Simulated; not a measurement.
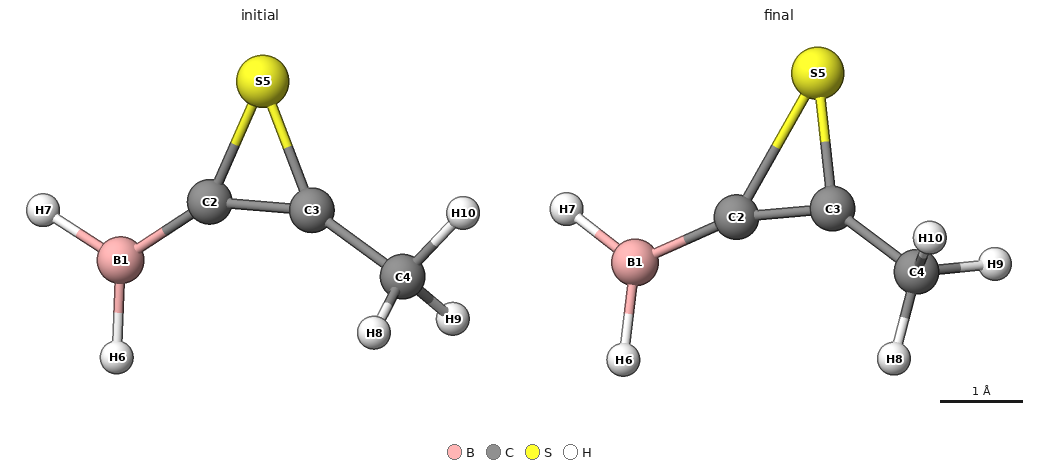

The structure of C$_{3}$H$_{5}$BS before (left) and after (right) a relaxation, at one scale.

A ball-and-stick model, seen at a tilt.

The run was meant to prepare an end point of a later path (torsion) calculation, from a guessed geometry; whether the relaxed structure still is that end point isn't judged here.

Computed with an electronic-structure code, RKS LDA/6-31G*. Settings: no spin polarisation; force threshold 0.015 eV/Å; at most 40 steps.

What changed between the two?

Answer. H10 moves most after the best rigid fit: 0.86 Å. Largest moves by element: H 0.86 Å, S 0.60 Å, C 0.21 Å, B 0.17 Å. Near-neighbour distances that change, for instance: C2–S5 1.699 → 2.032 Å, C2–C3 1.438 → 1.322 Å, C4–H10 1.170 → 1.107 Å, C3–C4 1.512 → 1.462 Å. Bond angles that change, for instance: C2–C3–S5 65.0° → 82.6°, B1–C2–C3 147.0° → 161.9°, C2–S5–C3 50.1° → 40.2°. Among other motions, torsion angles change about C3–C4 by about 60°. Over 19 accepted moves (22 points after the start) the energy falls by 1.208 eV. Largest force component: 4.7 eV/Å at the start, 0.0096 eV/Å at the end. The line search rejected the trial steps at points 8, 11, 17 of the run, counted from 0. Cost: 61 s on 1 thread of Intel(R) Xeon(R) Processor @ 2.70GHz, on a shared host, peak memory 0.13 GiB.
